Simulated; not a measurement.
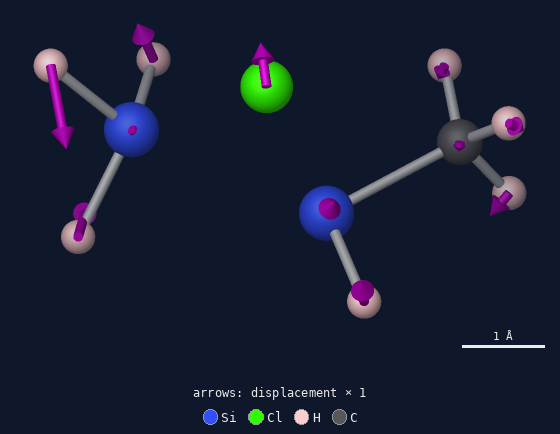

This is a constrained relaxation of CH7ClSi2. The starting structure is drawn; purple arrows show the displacements, at their true length. The two geometries are superimposed by the best rigid fit.

Style: ball-and-stick. Shown at a tilt.

The reaction that was planned forms Si1–Cl3 and breaks Si1–Si2, Si2–Cl3 (atoms numbered from 1 in input order).

The calculation used RKS PBE0-D4/def2-SVP. (held fixed: the distance between atoms 1 (Si) and 3 (Cl), the distance between atoms 1 (Si) and 2 (Si), the distance between atoms 2 (Si) and 3 (Cl), counting from 1; force threshold 0.08 eV/Å; at most 120 steps)

> Which element moves most?

Hydrogen: up to 1.10 Å, against 0.58 Å for chlorine.

> What happened in the run?

The optimiser took 12 steps. The atom that moves furthest after the best rigid fit is an H atom (1.10 Å). By element the largest moves are H 1.10 Å, Cl 0.58 Å, Si 0.39 Å, C 0.13 Å. Near-neighbour distances that change, for instance: H–Si 1.467 → 1.513 Å, C–Si 1.910 → 1.865 Å, H–Si 1.462 → 1.488 Å, H–Si 1.476 → 1.494 Å. Bond angles that change, for instance: H–Si–H 124.3° → 103.9°, H–Si–H 103.5° → 118.9°, H–Si–C 102.8° → 112.0°.

The PBE0-D4/def2-SVP run behind this (11 atoms in its input) took 26 s on 4 threads (processor not recorded). The program was a development build.
